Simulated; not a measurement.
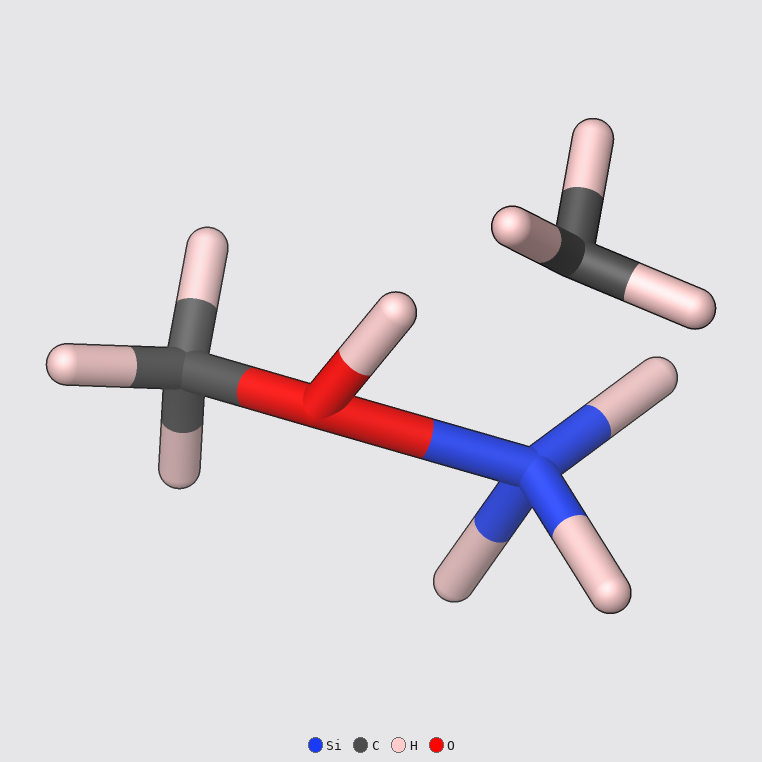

The structure as it stands in the input.

Input:

```yaml
crystal:
  periodic: [false, false, false]
  atoms:
    - {symbol: Si, position_ang: [-0.895341, 0.549323, 0.624832]}
    - {symbol: C, position_ang: [-0.247870, -1.553888, 0.875060]}
    - {symbol: H, position_ang: [-1.049352, 1.938505, 0.041993]}
    - {symbol: H, position_ang: [-2.169652, -0.057274, 0.136392]}
    - {symbol: H, position_ang: [-0.863676, 0.812536, 2.084411]}
    - {symbol: H, position_ang: [0.623051, -0.552106, 0.134067]}
    - {symbol: O, position_ang: [0.788870, 0.502083, -0.139967]}
    - {symbol: C, position_ang: [1.104892, 0.952432, -1.452403]}
    - {symbol: H, position_ang: [-0.673023, -2.193923, 0.096607]}
    - {symbol: H, position_ang: [-0.888820, -1.635354, 1.755411]}
    - {symbol: H, position_ang: [0.715005, -1.985545, 1.185983]}
    - {symbol: H, position_ang: [0.701822, 0.268805, -2.204006]}
    - {symbol: H, position_ang: [0.665805, 1.940533, -1.588249]}
    - {symbol: H, position_ang: [2.188390, 1.013975, -1.550131]}
basis:
  gaussian: {orbitals: 6-31G}
hamiltonian: {xc: {name: CAM-B3LYP}, dispersion: d4}
md: {n_steps: 40, timestep: 0.5, temperature: 500, ensemble: nvt_nose_hoover, seed: 658, initial_velocities: maxwell_boltzmann}
```

Command:

```sh
dft run in.yaml --threads 8 --pin off --events-out ev --progress --plain --max-ram 19148MiB
```

What the program printed (its end):

```
mean field -12155.57161143 eV, -446.7090173778 hartree, gradient 1.3e-5 eV, S^2 0.000000; 0 other end points of the search recorded, 0 dependent functions left out
the calculation of the forces begins
reference -12155.57172710 eV, -446.7090216284 hartree; 22, 22 occupied and 38, 38 virtual orbitals, 861 factors
md step    39: t =    19.50 fs  T =  1292.7 K  F+E_penalty+E_count = -12155.77457158 eV  E_kin = 2.005076 eV  conserved = -12153.75981769 eV  (27 SCF iters, 3 dispersion substeps)
these checks for a lower state are left out or cut short: starts, cluster_reference, orbital_swaps, neighbouring_geometries, increment
861 factors; integrals over basis functions are off by at most 2.0e-4 eV
380 factors; integrals over basis functions are off by at most 3.9e-7 eV
mean field -12155.73290440 eV, -446.7149447850 hartree, gradient 1.3e-5 eV, S^2 0.000000; 0 other end points of the search recorded, 0 dependent functions left out
the calculation of the forces begins
reference -12155.73302019 eV, -446.7149490402 hartree; 22, 22 occupied and 38, 38 virtual orbitals, 861 factors
861 factors; integrals over basis functions are off by at most 2.0e-4 eV
380 factors; integrals over basis functions are off by at most 3.9e-7 eV
mean field -12155.73290440 eV, -446.7149447850 hartree, gradient 1.3e-5 eV, S^2 0.000000; 1 other end points of the search recorded, 0 dependent functions left out
the calculation of the forces begins
reference -12155.73302019 eV, -446.7149490402 hartree; 22, 22 occupied and 38, 38 virtual orbitals, 861 factors
md step    40: t =    20.00 fs  T =  1394.5 K  F+E_penalty+E_count = -12155.93560481 eV  E_kin = 2.163048 eV  conserved = -12153.76088406 eV  (25 SCF iters, 3 dispersion substeps)
Total energy: -12155.93572060 eV, -446.7223981430 hartree
Atom 0 at    -0.882775     0.719831     0.583444 Å, force     0.340035     1.768301    -0.451374 eV/Å
Atom 1 at    -0.164577    -1.921781     0.903261 Å, force     1.640577     0.917023    -0.750152 eV/Å
Atom 2 at    -1.323725     2.044779    -0.080976 Å, force     0.156813    -0.481992     0.376943 eV/Å
Atom 3 at    -1.931847    -0.303892     0.214592 Å, force     0.227494     0.532090    -0.188845 eV/Å
Atom 4 at    -0.766475     0.899393     2.087713 Å, force    -0.074629    -0.142933    -0.536491 eV/Å
Atom 5 at     0.574856    -0.986968     0.555205 Å, force    -1.179307    -3.232473     1.339750 eV/Å
Atom 6 at     0.815127     0.547892    -0.062347 Å, force    -1.687820     1.118169    -1.133485 eV/Å
Atom 7 at     1.011796     0.962062    -1.496670 Å, force     0.453213     0.064181     1.942992 eV/Å
Atom 8 at    -0.528823    -2.320793    -0.054133 Å, force     0.129800    -0.319534     0.168768 eV/Å
Atom 9 at    -1.045745    -1.495853     1.372790 Å, force     0.138159    -0.637975     0.650734 eV/Å
Atom 10 at     0.289731    -2.727449     1.534776 Å, force    -0.143993     0.903243    -0.616757 eV/Å
Atom 11 at     0.900758     0.104799    -2.127421 Å, force    -0.226502    -0.484669    -0.547264 eV/Å
Atom 12 at     0.409779     1.811114    -1.797956 Å, force    -0.631793    -0.010775     0.018038 eV/Å
Atom 13 at     2.020997     1.316169    -1.499509 Å, force     0.857955     0.007344    -0.272858 eV/Å
Dipole moment:    -0.206096     0.135106    -0.299016 e Å
```

The run converged.

Time and hardware: the run behind this (14 atoms in its input) took 27 s of wall time on 8 threads of Arm Neoverse V2. The host was shared, so the time is rough. The program was a development build.
